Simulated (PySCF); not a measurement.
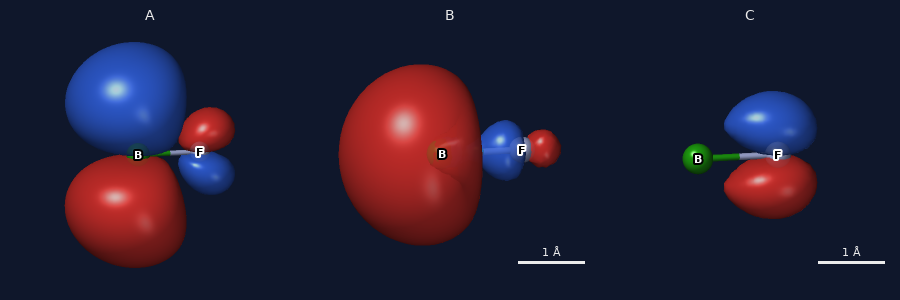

Figure. BF. Three frontier orbitals, each drawn at the value that holds 80 % of its norm (red and blue are the two phases), in no order; of a degenerate pair one member is drawn.

Level of theory: PBE0/def2-TZVP, non-relativistic Hamiltonian with scalar-relativistic core potentials where named, at a bond length of 1.265 Å (PySCF 2.14.0).

> Name the orbitals and rank them from lowest to highest energy.

Orbital C: π, occupied, −14.92 eV; mainly on F (90 %).
Orbital B: σ, occupied, −8.02 eV; mainly on B (95 %).
Orbital A: π, empty, −1.04 eV; mainly on B (95 %).
